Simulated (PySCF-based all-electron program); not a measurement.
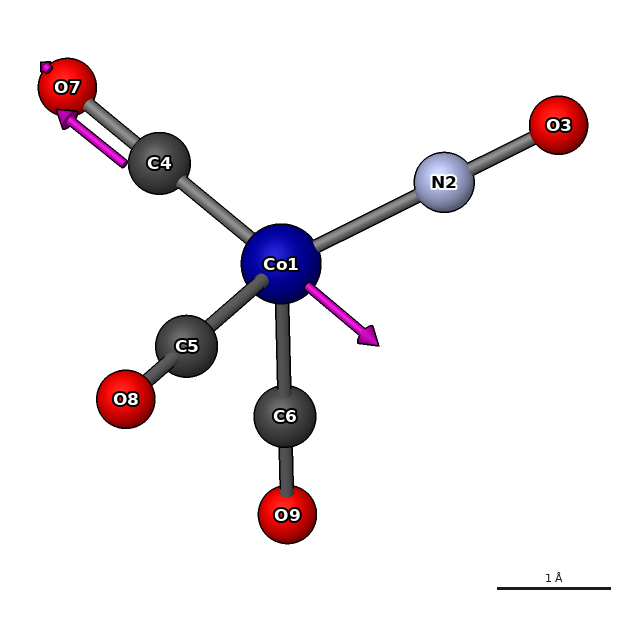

Arrows show the forces on the atoms, 0.1 Å of arrow for 1 eV/Å; forces under a tenth of the largest aren't drawn. The species is neutral and a spin singlet. Level of theory: PBE, all-electron, scalar-relativistic (Koelling-Harmon), large uncontracted Gaussian sets (PySCF-based all-electron program).

### Along which bond is the force strongest?

Co1–C4, now 1.524 Å: the forces push its atoms apart, so a first step downhill lengthens it.

List the force components in the frame of the picture (x right, y up, z towards the viewer), in eV/Å.

| atom | Fx | Fy | Fz |
| --- | --- | --- | --- |
| Co1 | 6.49 | −5.46 | 3.54 |
| N2 | 0.55 | −0.22 | 0.24 |
| O3 | −0.12 | 0.22 | −0.09 |
| C4 | −6.21 | 4.99 | −3.33 |
| C5 | −0.02 | −0.33 | 0.41 |
| C6 | 0.18 | −0.46 | −0.16 |
| O7 | −0.83 | 0.79 | −0.47 |
| O8 | 0.04 | 0.19 | −0.24 |
| O9 | −0.08 | 0.28 | 0.11 |
